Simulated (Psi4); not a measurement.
# Run report: HBr (charge +1), geometry relaxation (part 1 of 2)

- system: HBr, charge +1, multiplicity 2
- method: PBE0/def2-SVPD, UKS (Psi4 1.11)

The geometry was optimised with PBE0/def2-SVPD.

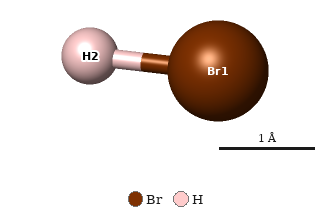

Figure 1. The input geometry (ball-and-stick view, seen at a tilt; atoms are numbered from 1 in the order of the input).

The input (brh.in):
```
memory 1600 MB

molecule molecule1 {
  1 2
  Br
  H 1 1.423741
  symmetry c1
}

set {
  basis def2-SVPD
  reference uks
  geom_maxiter 50
}

e_tot, wfn = optimize('pbe0', return_wfn=True)
```

Run on 1 thread of Intel Xeon (Granite Rapids), 64 GiB of memory available, shared host.

Command:
```bash
psi4 brh.in brh.out -n 1
```

What the program printed:
```
Psi4 1.11 release

gradient() will perform analytic gradient computation.

   => Loading Basis Set <=

    Name: DEF2-SVPD
    Role: ORBITAL
    Keyword: BASIS

         ---------------------------------------------------------
                                   SCF
                              UKS Reference
                        1 Threads,   1525 MiB Core
         ---------------------------------------------------------

  ==> Geometry <==

    Molecular point group: c1
    Full point group: C_inf_v

    Geometry (in Angstrom), charge = 1, multiplicity = 2:

       Center              X                  Y                   Z               Mass
    ------------   -----------------  -----------------  -----------------  -----------------
         BR           0.000000000000     0.000000000000    -0.017952592392    78.918337600000
         H            0.000000000000     0.000000000000     1.405788407608     1.007825032230

  Running in c1 symmetry.

  Rotational constants: A = ************  B =      8.35719  C =      8.35719 [cm^-1]
  Rotational constants: A = ************  B = 250542.32814  C = 250542.32814 [MHz]
  Nuclear repulsion =   13.008828412927635

  Charge       = 1
  Multiplicity = 2
  Electrons    = 35
  Nalpha       = 18
  Nbeta        = 17

  ==> Algorithm <==

  SCF Algorithm Type is DF.
  DIIS enabled.
  MOM disabled.
  Fractional occupation disabled.
  Guess Type is SAD.
  Energy threshold   = 1.00e-08
  Density threshold  = 1.00e-08
  Integral threshold = 1.00e-12

  ==> Primary Basis <==

  Basis Set: DEF2-SVPD
    Blend: DEF2-SVPD
    Number of shells: 19
    Number of basis functions: 49
    Number of Cartesian functions: 53
    Spherical Harmonics?: true
    Max angular momentum: 2

  ==> DFT Potential <==

   => LibXC <=

    Version 7.1.2

   => Composite Functional: PBE0 <=

    PBE0 Hyb-GGA Exchange-Correlation Functional

    Deriv               =              1
    GGA                 =           TRUE
    Meta                =          FALSE

    Exchange Hybrid     =           TRUE
    MP2 Hybrid          =          FALSE

   => Exchange Functionals <=

    0.7500   Perdew, Burke & Ernzerhof

   => Exact (HF) Exchange <=

    0.2500               HF

   => Correlation Functionals <=

    1.0000   Perdew, Burke & Ernzerhof

   => LibXC Density Thresholds  <==

    XC_HYB_GGA_XC_PBEH:  1.00E-15

   => Molecular Quadrature <=

    Radial Scheme          =       TREUTLER
    Pruning Scheme         =           NONE
    Nuclear Scheme         =       TREUTLER

    Blocking Scheme        =         OCTREE
    BS radius alpha        =              1
    Pruning alpha          =              1
    Radial Points          =             75
    Spherical Points       =            302
    Total Points           =          43972
    Total Blocks           =            405
    Max Points             =            256
    Max Functions          =             49
    Weights Tolerance      =       1.00E-15

   => Loading Basis Set <=

    Name: (DEF2-SVPD AUX)
    Role: JKFIT
    Keyword: DF_BASIS_SCF

  ==> Integral Setup <==

  DFHelper Memory: AOs need 0.006 GiB; user supplied 1.063 GiB.
  SCF_SUBTYPE=INCORE selected. In-core MEM_DF algorithm will be used.
  Using in-core AOs.

  ==> MemDFJK: Density-Fitted J/K Matrices <==

    J tasked:                   Yes
    K tasked:                   Yes
    wK tasked:                   No
    Memory [MiB]:              1088
    Algorithm:                 Core
    Schwarz Cutoff:           1E-12
    Mask sparsity (%):       0.0000
    Fitting Condition:        1E-10

   => Auxiliary Basis Set <=

  Basis Set: (DEF2-SVPD AUX)
    Blend: DEF2-UNIVERSAL-JKFIT
    Number of shells: 66
    Number of basis functions: 284
    Number of Cartesian functions: 391
    Spherical Harmonics?: true
    Max angular momentum: 5

  Cached 100.0% of DFT collocation blocks in 0.055 [GiB].

  Minimum eigenvalue in the overlap matrix is 4.2466612933E-03.
  Reciprocal condition number of the overlap matrix is 1.0994868325E-03.
    Using symmetric orthogonalization.

  ==> Pre-Iterations <==

  SCF Guess: Superposition of Atomic Densities via on-the-fly atomic UHF (no occupation information).

   -------------------------
    Irrep   Nso     Nmo
   -------------------------
     A         49      49
   -------------------------
    Total      49      49
   -------------------------

  ==> Iterations <==

                           Total Energy        Delta E     RMS |[F,P]|

   @DF-UKS iter SAD: -2572.61674120333555   -2.57262e+03   0.00000e+00
   @DF-UKS iter   1: -2573.52169424238036   -9.04953e-01   2.51061e-02 DIIS/ADIIS
   @DF-UKS iter   2: -2573.59753654855422   -7.58423e-02   1.94229e-02 DIIS/ADIIS
   @DF-UKS iter   3: -2573.71511455277323   -1.17578e-01   1.00093e-03 DIIS/ADIIS
   @DF-UKS iter   4: -2573.71597103159638   -8.56479e-04   1.82769e-04 DIIS/ADIIS
   @DF-UKS iter   5: -2573.71602366623029   -5.26346e-05   3.58610e-05 DIIS
   @DF-UKS iter   6: -2573.71602566569891   -1.99947e-06   5.89287e-06 DIIS
   @DF-UKS iter   7: -2573.71602579529326   -1.29594e-07   1.47625e-06 DIIS
   @DF-UKS iter   8: -2573.71602580775834   -1.24651e-08   3.10337e-07 DIIS
   @DF-UKS iter   9: -2573.71602580829722   -5.38876e-10   4.22501e-08 DIIS
   @DF-UKS iter  10: -2573.71602580830677   -9.54969e-12   4.32515e-09 DIIS
  Energy and wave function converged.

  ==> Post-Iterations <==

   Electrons on quadrature grid:
      Nalpha   =   17.9999992403 ; deviation = -7.597e-07
      Nbeta    =   16.9999992421 ; deviation = -7.579e-07
      Ntotal   =   34.9999984823 ; deviation = -1.518e-06

   @Spin Contamination Metric:   2.864173666E-03
   @S^2 Expected:                7.500000000E-01
   @S^2 Observed:                7.528641737E-01
   @S   Expected:                5.000000000E-01
   @S   Observed:                5.000000000E-01

    Orbital Energies [Eh]
    ---------------------

    Alpha Occupied:

       1A   -483.609274     2A    -63.039096     3A    -56.832035
       4A    -56.827317     5A    -56.823597     6A     -9.184745
       7A     -7.003410     8A     -6.991485     9A     -6.978465
      10A     -3.088393    11A     -3.087032    12A     -3.076599
      13A     -3.068742    14A     -3.067175    15A     -1.196656
      16A     -0.799061    17A     -0.718825    18A     -0.664388

    Alpha Virtual:

      19A     -0.294109    20A     -0.169423    21A     -0.130623
      22A     -0.114458    23A     -0.112432    24A     -0.105212
      25A     -0.095163    26A     -0.094255    27A     -0.093387
      28A      0.046243    29A      0.085897    30A      0.107616
      31A      0.115451    32A      0.278703    33A      0.327591
      34A      0.343424    35A      0.372035    36A      0.372362
      37A      0.373651    38A      0.453637    39A      0.486027
      40A      0.621807    41A      0.773000    42A      1.343051
      43A      1.352505    44A      1.761610    45A      3.172193
      46A      3.173831    47A      3.191227    48A      3.222425
      49A      3.327983

    Beta Occupied:

       1A   -483.606236     2A    -63.037575     3A    -56.826150
       4A    -56.825495     5A    -56.822493     6A     -9.180044
       7A     -6.990058     8A     -6.989381     9A     -6.976476
      10A     -3.080436    11A     -3.079957    12A     -3.069706
      13A     -3.067620    14A     -3.064913    15A     -1.147680
      16A     -0.785300    17A     -0.646937

    Beta Virtual:

      18A     -0.543184    19A     -0.284305    20A     -0.157361
      21A     -0.111646    22A     -0.110010    23A     -0.108807
      24A     -0.091897    25A     -0.089511    26A     -0.071335
      27A     -0.067466    28A      0.050981    29A      0.090095
      30A      0.115736    31A      0.116043    32A      0.288400
      33A      0.338348    34A      0.378383    35A      0.382515
      36A      0.412251    37A      0.417562    38A      0.493960
      39A      0.496045    40A      0.630358    41A      0.786228
      42A      1.347323    43A      1.349450    44A      1.765295
      45A      3.197658    46A      3.199119    47A      3.216209
      48A      3.226892    49A      3.337412

    Final Occupation by Irrep:
              A
    DOCC [    17 ]
    SOCC [     1 ]
    NA   [    18 ]
    NB   [    17 ]

  @DF-UKS Final Energy: -2573.71602580830677

   => Energetics <=

    Nuclear Repulsion Energy =             13.0088284129276346
    One-Electron Energy =               -3594.2596653718746893
    Two-Electron Energy =                1076.2011300627470973
    DFT Exchange-Correlation Energy =     -68.6663189121065898
    Empirical Dispersion Energy =           0.0000000000000000
    VV10 Nonlocal Energy =                  0.0000000000000000
    Total Energy =                      -2573.7160258083067674

  UHF NO Occupations:
  HONO-2 :   16  A 1.9997736
  HONO-1 :   17  A 1.9988359
  HONO-0 :   18  A 1.0000000
  LUNO+0 :   19  A 0.0011641
  LUNO+1 :   20  A 0.0002264
  LUNO+2 :   21  A 0.0000325
  LUNO+3 :   22  A 0.0000046

Computation Completed

Properties will be evaluated at   0.000000,   0.000000,   0.000000 [a0]

Properties computed using the SCF density matrix

 Multipole Moments:

 ------------------------------------------------------------------------------------
     Multipole            Electronic (a.u.)      Nuclear  (a.u.)        Total (a.u.)
 ------------------------------------------------------------------------------------

 L = 1.  Multiply by 2.5417464519 to convert [e a0] to [Debye]
 Dipole X            :          0.0000000            0.0000000            0.0000000
 Dipole Y            :          0.0000000            0.0000000            0.0000000
 Dipole Z            :         -0.8718959            1.4691632            0.5972673
 Magnitude           :                                                    0.5972673

 ------------------------------------------------------------------------------------

	total time  =          2 seconds =       0.03 minutes

         ------------------------------------------------------------
                                   SCF GRAD
         ------------------------------------------------------------

  ==> Geometry <==

    Molecular point group: c1
    Full point group: C_inf_v

    Geometry (in Angstrom), charge = 1, multiplicity = 2:

       Center              X                  Y                   Z               Mass
    ------------   -----------------  -----------------  -----------------  -----------------
         BR           0.000000000000     0.000000000000    -0.017952592392    78.918337600000
         H            0.000000000000     0.000000000000     1.405788407608     1.007825032230

  Nuclear repulsion =   13.008828412927635

  ==> Basis Set <==

  Basis Set: DEF2-SVPD
    Blend: DEF2-SVPD
    Number of shells: 19
    Number of basis functions: 49
    Number of Cartesian functions: 53
    Spherical Harmonics?: true
    Max angular momentum: 2

  ==> DFJKGrad: Density-Fitted SCF Gradients <==

    Gradient:                    1
    J tasked:                  Yes
    K tasked:                  Yes
    wK tasked:                  No
    Integrals threads:           1
    Memory [MiB]:             1144
    Schwarz Cutoff:          1E-12
    Fitting Condition:       1E-10

   => Auxiliary Basis Set <=

  Basis Set: (DEF2-SVPD AUX)
    Blend: DEF2-UNIVERSAL-JKFIT
    Number of shells: 66
    Number of basis functions: 284
    Number of Cartesian functions: 391
    Spherical Harmonics?: true
    Max angular momentum: 5

   => Molecular Quadrature <=

    Radial Scheme          =       TREUTLER
    Pruning Scheme         =           NONE
    Nuclear Scheme         =       TREUTLER

    Blocking Scheme        =         OCTREE
    BS radius alpha        =              1
    Pruning alpha          =              1
    Radial Points          =             75
    Spherical Points       =            302
    Total Points           =          43972
    Total Blocks           =            405
    Max Points             =            256
    Max Functions          =             49
    Weights Tolerance      =       1.00E-15

  -Total Gradient:
     Atom            X                  Y                   Z
    ------   -----------------  -----------------  -----------------
       1        0.000000000002    -0.000000000001     0.016106654496
       2        0.000000000000    -0.000000000000    -0.016086497314

	total time  =          0 seconds =       0.00 minutes

    			-----------------------------------------

    			 OPTKING 3.0: for geometry optimizations

    			        with contributions from

    			-----------------------------------------

	                            ===> Fragment 1 <==

	 Z (Atomic Numbers)          Masses                          Geom
	      35.000000            78.918338          0.00000000  0.00000000 -0.03392548
	       1.000000             1.007825          0.00000000  0.00000000  2.65655508

	 - Coordinate -           - BOHR/RAD -       - ANG/DEG -
	 R(1,2)           =         2.690481           1.423741

	        --- Internal Coordinate Step in ANG or DEG, aJ/ANG or AJ/DEG ---
	-------------------------------------------------------------------------------
	           Coordinate      Previous         Force          Change          New
	           ----------      --------        ------          ------        ------
	               R(1,2)       1.42374        0.13262        0.04088       1.46462
	-------------------------------------------------------------------------------

	                                 ==> Convergence Check <==

	Measures of convergence in internal coordinates in au.

	Criteria marked as inactive (o), active & met (*), and active & unmet ( ).

	----------------------------------------------------------------------------------------------~
	   Step    Total Energy     Delta E     Max Force     RMS Force      Max Disp      RMS Disp   ~
	----------------------------------------------------------------------------------------------~
	  Convergence Criteria     1.00e-06 *    3.00e-04 *             o    1.20e-03 *             o~
	----------------------------------------------------------------------------------------------~
	     1   -2573.71602581   -2.57e+03      1.61e-02      1.61e-02 o    7.72e-02      7.72e-02 o  ~
	----------------------------------------------------------------------------------------------

Next Geometry in Ang
	Fragment 1 (Ang)

	   Br   0.0000000000   0.0000000000  -0.0383912710
	    H   0.0000000000   0.0000000000   1.4262270862

    Structure for next step:
    Molecular point group: c1
    Full point group: C_inf_v

    Geometry (in Angstrom), charge = 1, multiplicity = 2:

    BR
    H             1    1.464618

gradient() will perform analytic gradient computation.

  ==> Geometry <==

    Molecular point group: c1
    Full point group: C_inf_v

    Geometry (in Angstrom), charge = 1, multiplicity = 2:

       Center              X                  Y                   Z               Mass
    ------------   -----------------  -----------------  -----------------  -----------------
         BR           0.000000000000     0.000000000000    -0.018468033425    78.918337600000
         H            0.000000000000     0.000000000000     1.446150323760     1.007825032230

  Running in c1 symmetry.

  Rotational constants: A = ************  B =      7.89721  C =      7.89721 [cm^-1]
  Rotational constants: A = ************  B = 236752.26682  C = 236752.26682 [MHz]
  Nuclear repulsion =   12.645753265751377

  Charge       = 1
  Multiplicity = 2
  Electrons    = 35
  Nalpha       = 18
  Nbeta        = 17

  ==> Algorithm <==

  SCF Algorithm Type is DF.
  DIIS enabled.
  MOM disabled.
  Fractional occupation disabled.
  Guess Type is READ.
  Energy threshold   = 1.00e-08
  Density threshold  = 1.00e-08
  Integral threshold = 1.00e-12

   => Molecular Quadrature <=

    Radial Scheme          =       TREUTLER
    Pruning Scheme         =           NONE
    Nuclear Scheme         =       TREUTLER

    Blocking Scheme        =         OCTREE
    BS radius alpha        =              1
    Pruning alpha          =              1
    Radial Points          =             75
    Spherical Points       =            302
    Total Points           =          43973
    Total Blocks           =            406
    Max Points             =            256
    Max Functions          =             49
    Weights Tolerance      =       1.00E-15

   => Loading Basis Set <=

    Name: DEF2-SVPD
    Role: ORBITAL
    Keyword: BASIS

  Reading orbitals from file scr/brh.molecule1.235201.180.npy, no projection.

   => Auxiliary Basis Set <=

  Basis Set: (DEF2-SVPD AUX)
    Blend: DEF2-UNIVERSAL-JKFIT
    Number of shells: 66
    Number of basis functions: 284
    Number of Cartesian functions: 391
    Spherical Harmonics?: true
    Max angular momentum: 5

  Cached 100.0% of DFT collocation blocks in 0.055 [GiB].

  Minimum eigenvalue in the overlap matrix is 4.7931958037E-03.
  Reciprocal condition number of the overlap matrix is 1.2490133283E-03.
    Using symmetric orthogonalization.

  ==> Pre-Iterations <==

  SCF Guess: Orbitals guess was supplied from a previous computation.
```

Timing: the Psi4 run behind this (2 atoms in its input) took 6.6 s on one thread of Intel Xeon 6975P-C (Granite Rapids). The machine was shared, so the time is rough.
